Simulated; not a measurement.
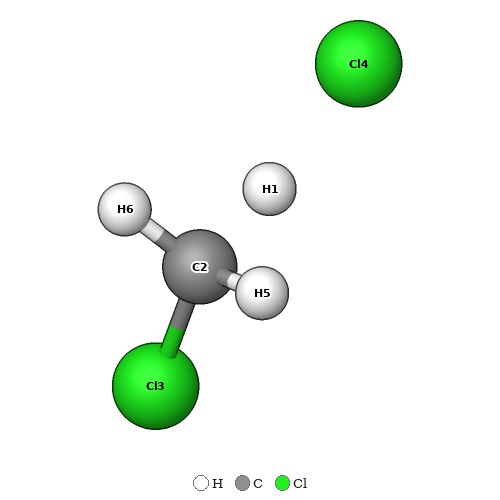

The system is the reacting system CH3Cl2 (fragments CH₃Cl + Cl where the first distance is long, ClH + CH₂Cl where the second is long), spin multiplicity 2; the picture shows the reference structure. First axis: distance H1–Cl4 (bond that forms). Second axis: distance H1–C2 (bond that breaks). Relaxed at each point: all other coordinates. The scan uses a 10 × 10 grid. At 23 points there is no value. Points are written as (first, second). All energies are given in kcal/mol relative to a guessed transition structure relaxed with its forming and breaking bonds held. Computed with an electronic-structure code, UKS r2SCAN0-D4/def2-SVP.

Its coordinates:

```yaml
atoms:
  - { symbol: H, position_ang: [-0.5332, 0.4274, 0.4567] }
  - { symbol: C, position_ang: [0.3639, -0.2899, -0.3243] }
  - { symbol: Cl, position_ang: [0.2322, 0.2560, -1.9485] }
  - { symbol: Cl, position_ang: [-1.4118, 0.9700, 1.8733] }
  - { symbol: H, position_ang: [1.3237, -0.0454, 0.1327] }
  - { symbol: H, position_ang: [0.0252, -1.3181, -0.1899] }
```

Range: distance H1–Cl4 (bond that forms) from 1.197 to 2.997 Å; distance H1–C2 (bond that breaks) from 0.963 to 2.763 Å.

Predict the map.

Answer. The lowest grid point is at (1.312 Å, 2.517 Å), −10 kcal/mol from a guessed transition structure relaxed with its forming and breaking bonds held. Some other grid points that lie below all their computed neighbours, which need not make them true minima: (1.312 Å, 2.047 Å) (0.5 kcal/mol higher); (2.281 Å, 1.078 Å) (2.4 kcal/mol higher); (1.653 Å, 1.238 Å) (3.5 kcal/mol higher). The highest grid point, (1.197 Å, 0.963 Å), lies 82 kcal/mol above the lowest.

```tsv
second ↓, first →	1.197	1.312	1.472	1.653	1.850	2.060	2.281	2.512	2.751	2.997
2.763	–	–	–	–	–	–	–	–	–	–
2.517	–	−10	0	18	38	57	–	–	–	–
2.278	−6	−10	−1	16	36	53	64	72	–	–
2.047	−6	−10	−2	13	31	47	57	64	68	–
1.826	−4	−9	−4	10	25	38	46	51	54	–
1.616	0	−8	−5	5	16	25	30	33	35	–
1.419	7	−4	−6	−2	4	9	12	14	15	16
1.238	21	4	−5	−7	−6	−4	−3	−2	−2	–
1.078	43	19	3	−4	−7	−8	−8	−8	−8	–
0.963	72	44	22	11	5	3	2	1	1	–
```

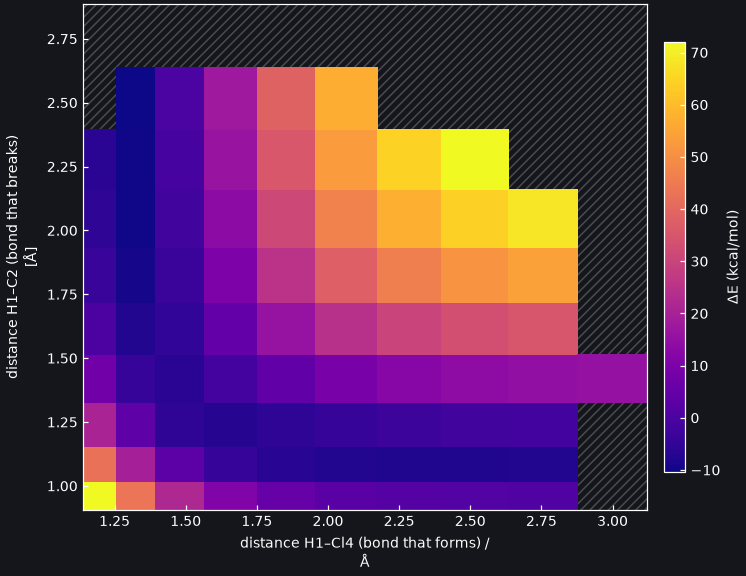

The picture shows one coloured cell a grid point, hatched blanks where no value was computed.

The whole map (77 points run) took 39 min on 1 thread of Intel(R) Xeon(R) 6975P-C (Granite Rapids), on a shared host.
